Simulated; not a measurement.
**Single-point calculation, with input and output: MoI3 (part 1 of 2)**

System: MoI3 (Pm-3m, 8 atoms in the cell).
Method: DFT PBE+U, scalar-relativistic, plane waves, PAW, Ueff = 4.4 eV on Mo d, spin-polarised.

The structure was built on a prototype by a generator; it need not be a known phase. It belongs to a series of runs on one base structure; here: coarse mesh, to find the state of the open shells. Figures and captions count atoms from 1; the log counts them from 0 in places.

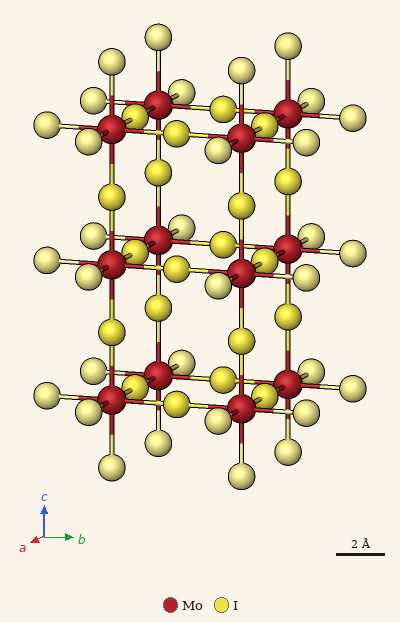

The input geometry (ball-and-stick view of the cell of the calculation, seen slightly off an axis; neighbours outside the cell are drawn fainter). An atom can appear more than once, as a periodic image.

## Key numbers

| quantity | value |
| --- | --- |
| outcome | converged |
| space group (tolerance 0.01 Å) | Pm-3m (221) |
| electrons treated | 130 |
| free energy | −54982.4191 eV |
| Fermi energy | 2.849 eV |
| gap on the k-point mesh | none (metallic) |
| net moment of the cell | 0.00 μB |
| integrated absolute moment | 8.70 μB |
| pressure | 0.18 GPa |
| largest force (length of the vector) | under 0.001 eV/Å |
| hardware | 2 threads of Arm Neoverse V2, 24 GiB of memory available, shared host |
| wall time | 14 s (CPU time 26 s) |
| peak memory | 0.94 GiB |

Warnings of the run: the exchange-correlation potential is rough where the density is thin.

## Input file
```yaml
crystal:
  lattice:
    - [5.8150879674, 0.0, 0.0]
    - [0.0, 5.8150879674, 0.0]
    - [0.0, 0.0, 11.6301759348]
  atoms:
    - { symbol: Mo, position: [0.0, 0.0, 0.0], spin: 3.0 }
    - { symbol: I, position: [0.5, 0.0, 0.0] }
    - { symbol: I, position: [0.0, 0.0, 0.25] }
    - { symbol: I, position: [0.0, 0.5, 0.0] }
    - { symbol: Mo, position: [0.0, 0.0, 0.5], spin: -3.0 }
    - { symbol: I, position: [0.5, 0.0, 0.5] }
    - { symbol: I, position: [0.0, 0.0, 0.75] }
    - { symbol: I, position: [0.0, 0.5, 0.5] }
basis:
  ecutwfc: 420
  ecutrho_ratio: 4
kpoints:
  mp_grid: { grid: [3, 3, 2] }
hamiltonian:
  xc: pbe
  hubbard: { sites: [{ species: Mo, l: d, u_eff: 4.4 }] }
scf:
  occupations: { method: gaussian, width: 0.05 }
output:
  forces: true
  stress: true
  eigenvalues: true
  populations: true
  hubbard: { sites: [{ species: Mo, l: d }] }
  write_density: true
  write_potential: true
  elf: true
  volumetric_format: npy
magnetization:
  spin_polarized: true
```

Run as:
```bash
dft run input.yaml --threads 2 --pin off --max-ram 2662MiB --backend cpu --events-out ev --progress --plain --runs-dir out
```

## Output
```
Mo: projections on atomic orbitals take those of the free atom [Ar 3d10] 4s2 4p6 4d5 5s1, of charge +0.00 (hamiltonian.pseudopotentials.projection_atoms); the dataset's partial waves leave at most 6.0e-6 of an orbital's norm unspanned inside its sphere
I: projections on atomic orbitals take those of the free atom [Kr] 4d10 5s2 5p5, of charge +0.00 (hamiltonian.pseudopotentials.projection_atoms); the dataset's partial waves leave at most 9.4e-6 of an orbital's norm unspanned inside its sphere
Engine: dft, aarch64-unknown-linux-gnu
Pseudopotentials: kind: paw
Pseudopotential: Mo, paw, valence charge 14, recommended cutoff 420 eV (normal), Mo.paw
Pseudopotential: I, paw, valence charge 17, recommended cutoff 420 eV (normal), I.paw
Functional definition: PBE
  parameter kappa = 0.804
  parameter beta = 0.06672455060314922
  exchange = pbe_x(kappa = kappa, mu = beta*pi^2/3)
  correlation = pbe_c(beta = beta)
Crystal: 8 atoms, lattice volume = 393.277 Å³
Basis set: ecut = 420 eV, 7755 PW (Γ), exchange–correlation on 80×80×160 points (8 copies of the dense FFT grid, shifted against one another)
Bands: 82, of which v1, the nominal top of the filled ones, is band 65 counted from 1 (64 counted from 0)
Symmetry: 16 space group operations
Space group: P4/mmm (ITA 123), of the structure as read, at distance tolerance 7.3e-5 Å
Magnetic group: BNS 123.348 (UNI 1008), of the structure as read, at distance tolerance 7.3e-5 Å
k-points: 6 of 18
Non-local potential: Mo, projectors of the file, l = 0: 3, l = 1: 2, l = 2: 2, l = 3: 1
Non-local potential: I, projectors of the file, l = 0: 2, l = 1: 2, l = 2: 2, l = 3: 2
PAW form: soft (Blöchl's): semilocal exchange-correlation on the pseudo side does not see the compensation charge
PAW one-centre angular grid: Mo, 590 points (default); XC on 64 Gauss nodes
PAW one-centre angular grid: I, 590 points (default); XC on 64 Gauss nodes
Initial density: superposition of atomic densities (chi_scale 0.1, normalization cell, long waves kept (reshape's long-wave potential 0.01 eV rms))
Starting moments: Σ|m| = 6 μB on 2 of 8 sites
Starting magnetic order: antiferromagnet; a translation exchanges its spin sublattices: spin-degenerate at every k-point
Initial wavefunctions: pseudopotential atomic-orbital guess
Functional: x = pbe(κ = 0.804, μ = 0.2195149727645171), c = pbe(β = 0.06672455060314922)
iter 1 solved again at ethr=7.27e-4 eV; its pass at ethr=3.10e-3 eV (dr2=9.45e-1 eV) is discarded
SCF iter   1: F=—  HF=-54980.450107 eV  |F-HF|=—  |Δ(HF+E_count)|=         —  Δρ=1.92e-2 (↑1.92e-2 ↓1.92e-2)  dr2=9.31e-1  dr2_m=1.16e0  M=0.000 μB ∫|m|=7.610 μB  β_m=1.00  ethr=7.27e-4  ⟨swp⟩=3.8  Hψ=2744  notcnv=0
preconditioner: auto → none  [metal: Δε(μ)=0.047 eV  Ē_g=8.932 eV  σ=0.050 eV  W_gap=0.49  n_scr=76 (ndim 8)  ℏωp=13.8 eV  f_vac=0.287  D(μ)=19.86/eV (n_scr^D=174)  sad-step TF]
SCF iter   2: F=—  HF=-54981.950995 eV  |F-HF|=—  |Δ(HF+E_count)|=    1.50e0  Δρ=6.15e-3 (↑6.15e-3 ↓6.15e-3)  dr2=4.53e-1  dr2_m=4.74e-2  M=0.000 μB ∫|m|=8.539 μB  β_m=1.00  ethr=7.17e-4  ⟨swp⟩=3.8  Hψ=1073  notcnv=0
preconditioner: auto → Resta (q_TF=auto, 2.269 Å⁻¹)  ε∞=3.3  [insulator: Δε(μ)=0.077 eV  Ē_g=9.076 eV  σ=0.050 eV  W_gap=0.68  n_scr=76 (ndim 8)  ℏωp=13.8 eV  f_vac=0.289  D(μ)=11.44/eV (n_scr^D=76)  ε∞_Penn≈3.3]
spin=Collinear: Resta preconditioning applied to the charge; magnetization (m = ρ↑ − ρ↓) channel mixes plain (no charge-response kernel on spin).
SCF iter   3: F=—  HF=-54982.135342 eV  |F-HF|=—  |Δ(HF+E_count)|=   1.84e-1  Δρ=3.91e-3 (↑3.91e-3 ↓3.91e-3)  dr2=1.23e-1  dr2_m=1.07e-2  M=0.000 μB ∫|m|=8.841 μB  β_m=1.00  ethr=3.48e-4  ⟨swp⟩=2.8  Hψ=617  notcnv=0  defer=55
SCF iter   4: F=—  HF=-54982.258592 eV  |F-HF|=—  |Δ(HF+E_count)|=   1.23e-1  Δρ=3.00e-3 (↑3.00e-3 ↓3.00e-3)  dr2=1.28e-1  dr2_m=6.95e-3  M=0.000 μB ∫|m|=9.054 μB  β_m=1.00  ethr=9.50e-5  ⟨swp⟩=2.0  Hψ=664  notcnv=0  defer=55
SCF iter   5: F=—  HF=-54982.322501 eV  |F-HF|=—  |Δ(HF+E_count)|=   6.39e-2  Δρ=1.22e-3 (↑1.22e-3 ↓1.22e-3)  dr2=5.23e-2  dr2_m=4.68e-4  M=0.000 μB ∫|m|=9.006 μB  β_m=0.30  ethr=9.50e-5  ⟨swp⟩=2.0  Hψ=645  notcnv=0  defer=55
SCF iter   6: F=—  HF=-54982.354760 eV  |F-HF|=—  |Δ(HF+E_count)|=   3.23e-2  Δρ=7.97e-4 (↑7.97e-4 ↓7.97e-4)  dr2=1.60e-2  dr2_m=7.68e-4  M=0.000 μB ∫|m|=8.947 μB  β_m=0.30  ethr=4.03e-5  ⟨swp⟩=2.0  Hψ=600  notcnv=0  defer=53
SCF iter   7: F=—  HF=-54982.376047 eV  |F-HF|=—  |Δ(HF+E_count)|=   2.13e-2  Δρ=9.38e-4 (↑9.38e-4 ↓9.38e-4)  dr2=1.12e-2  dr2_m=1.57e-3  M=0.000 μB ∫|m|=8.911 μB  β_m=1.00  ethr=1.23e-5  ⟨swp⟩=2.0  Hψ=681  notcnv=0  defer=53
SCF iter   8: F=—  HF=-54982.391204 eV  |F-HF|=—  |Δ(HF+E_count)|=   1.52e-2  Δρ=1.18e-3 (↑1.18e-3 ↓1.18e-3)  dr2=2.94e-2  dr2_m=2.16e-3  M=0.000 μB ∫|m|=8.768 μB  β_m=0.30  ethr=8.61e-6  ⟨swp⟩=2.0  Hψ=679  notcnv=0  defer=53
SCF iter   9: F=—  HF=-54982.401608 eV  |F-HF|=—  |Δ(HF+E_count)|=   1.04e-2  Δρ=9.85e-4 (↑9.85e-4 ↓9.85e-4)  dr2=1.76e-2  dr2_m=1.30e-3  M=0.000 μB ∫|m|=8.796 μB  β_m=0.30  ethr=8.61e-6  ⟨swp⟩=1.2  Hψ=504  notcnv=0  defer=55
SCF iter  10: F=—  HF=-54982.407250 eV  |F-HF|=—  |Δ(HF+E_count)|=   5.64e-3  Δρ=8.33e-4 (↑8.33e-4 ↓8.33e-4)  dr2=1.24e-2  dr2_m=9.76e-4  M=0.000 μB ∫|m|=8.765 μB  β_m=0.30  ethr=8.61e-6  ⟨swp⟩=1.7  Hψ=506  notcnv=0  defer=55
SCF iter  11: F=—  HF=-54982.409419 eV  |F-HF|=—  |Δ(HF+E_count)|=   2.17e-3  Δρ=4.66e-4 (↑4.66e-4 ↓4.66e-4)  dr2=2.23e-3  dr2_m=5.11e-4  M=0.000 μB ∫|m|=8.783 μB  β_m=0.30  ethr=8.61e-6  ⟨swp⟩=2.0  Hψ=562  notcnv=0  defer=55
SCF iter  12: F=—  HF=-54982.411998 eV  |F-HF|=—  |Δ(HF+E_count)|=   2.58e-3  Δρ=4.02e-4 (↑4.02e-4 ↓4.02e-4)  dr2=1.22e-3  dr2_m=4.14e-4  M=0.000 μB ∫|m|=8.777 μB  β_m=0.30  ethr=1.71e-6  ⟨swp⟩=2.0  Hψ=535  notcnv=0  defer=55
Mixer restart at iter 12: flushing history
spin-set hold released at iteration 12 (site moments contracting): the magnetisation degrees of freedom join the quasi-Newton model from the next iteration; the mixer history was flushed
SCF iter  13: F=—  HF=-54982.413848 eV  |F-HF|=—  |Δ(HF+E_count)|=   1.85e-3  Δρ=3.53e-4 (↑3.53e-4 ↓3.53e-4)  dr2=5.73e-4  dr2_m=3.35e-4  M=0.000 μB ∫|m|=8.762 μB  β_m=0.61  ethr=9.40e-7  ⟨swp⟩=2.0  Hψ=554  notcnv=0  defer=55
SCF iter  14: F=—  HF=-54982.418341 eV  |F-HF|=—  |Δ(HF+E_count)|=   4.49e-3  Δρ=3.71e-4 (↑3.71e-4 ↓3.71e-4)  dr2=2.93e-3  dr2_m=2.32e-4  M=0.000 μB ∫|m|=8.752 μB  β_m=0.57  ethr=4.41e-7  ⟨swp⟩=2.7  Hψ=851  notcnv=0  defer=55
SCF iter  15: F=—  HF=-54982.418902 eV  |F-HF|=—  |Δ(HF+E_count)|=   5.61e-4  Δρ=1.43e-4 (↑1.43e-4 ↓1.43e-4)  dr2=1.48e-4  dr2_m=4.17e-5  M=0.000 μB ∫|m|=8.707 μB  β_m=0.72  ethr=4.41e-7  ⟨swp⟩=2.3  Hψ=900  notcnv=0  defer=54
SCF iter  16: F=—  HF=-54982.419053 eV  |F-HF|=—  |Δ(HF+E_count)|=   1.51e-4  Δρ=3.08e-5 (↑3.08e-5 ↓3.08e-5)  dr2=1.29e-5  dr2_m=1.54e-6  M=0.000 μB ∫|m|=8.701 μB  β_m=0.74  ethr=1.14e-7  ⟨swp⟩=2.2  Hψ=823  notcnv=0  defer=54
SCF iter  17: F=—  HF=-54982.419058 eV  |F-HF|=—  |Δ(HF+E_count)|=   4.85e-6  Δρ=1.14e-5 (↑1.14e-5 ↓1.14e-5)  dr2=8.26e-7  dr2_m=3.70e-7  M=0.000 μB ∫|m|=8.701 μB  β_m=0.87  ethr=9.95e-9  ⟨swp⟩=2.0  Hψ=643  notcnv=0  defer=54
SCF iter  18: F=-54982.419059 eV  HF=-54982.419059 eV  |F-HF|=2.32e-8  |Δ(HF+E_count)|=   1.25e-6  Δρ=2.36e-6 (↑2.36e-6 ↓2.36e-6)  dr2=3.12e-8  dr2_m=1.53e-8  M=0.000 μB ∫|m|=8.699 μB  ethr=7.69e-11  ⟨swp⟩=17.5  Hψ=4399  notcnv=0
SCF 1 converged in 18 iterations: F = -54982.419059 eV  dr2 = 3.12e-8
  greatest PAW one-centre occupation: 0.999 electrons in one spin orbital (limit 2), on the I atom at site 7 (counted from 0), in its partial waves of l = 2
```

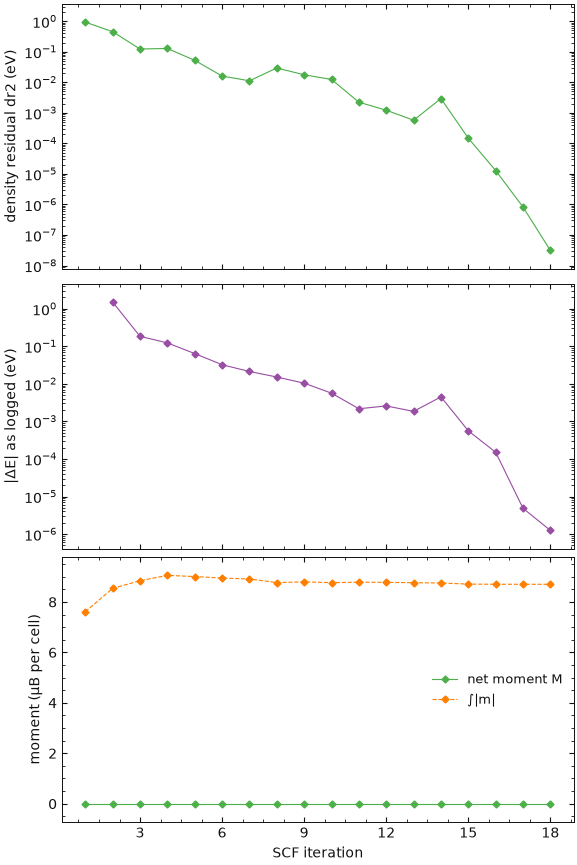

Convergence of the self-consistent field: density residual dr2, size of the energy change and magnetic moment against the SCF iteration. The residual falls unevenly and jumps up by a factor of two or more 2 times on the way down. The net moment stays at 0.0 μB per cell.

```
WARN: The input density's exchange-correlation potential varies sharply where the density is thin. Do not read a vacuum level from v_tot or v_xc, or from such a field of the output density. On a cell that repeats whose density bears no net charge and no dipole along the vacuum's axis use v_es (v_loc + v_h of the components); under efield.dipole_correction with no amplitude use v_es + v_field, which holds any external_charges[].barrier, or the levels of the report's work_function block, which leave it out; under a non-zero efield.amplitude the vacuum is tilted and has no level; on a cell that repeats and bears such a dipole with no correction it is tilted too, and efield.dipole_correction with no amplitude gives each side of its ramp a level where efield: is served; in a cell that repeats whose density bears a net charge (total_charge, or a fill off its count) it is curved and has none; of a slab under crystal.periodic whose density bears no net charge use v_es, which has a level on each side, short of where the two are joined; of another it falls or rises all the way out and has none; of a slab beside external_charges read slab_vacuum_level instead, which it has where they leave it neutral. The grid or the basis barely resolves most such structure, and the values can differ between equally converged runs; as a rule a tighter scf.convergence.dr2_threshold does not remove it. Where the density itself ripples (under the LDA too) a higher basis.ecutwfc lessens it. The files hold the spikes' plane waves up to the density's cutoff. Files: v_tot and the like, and their columns of v_z.tsv (output.write_potential); v_xc and the like, and their columns of v_comp_z.tsv (output.write_potential_components); where files of the output density stand in their place, no point of their own thin density is over the threshold below, and this is of outcome.potential() and, of a run that writes arrays (npy), the arrays of these names. Measured: with its Gaussian average of σ = 0.25 Å subtracted twice, the exchange-correlation potential is over 0.1 eV at 974 of the grid points where the equally averaged density (valence and model cores) is under 1e-3 e/Å³, and 2.30 eV at the most among them, at an averaged density of 3.4e-4 e/Å³. See output.write_potential in the manual, Limitations
SCF converged after 18 iterations
Magnetization: 0.0000 μB (65.0000 up, 65.0000 down)
Absolute magnetization: 8.7021 μB (∫|ρ↑−ρ↓|, with the PAW one-centre terms)
Spin contamination: 4.0174 ħ² per cell (⟨S²⟩ above its minimum at these occupations)
```
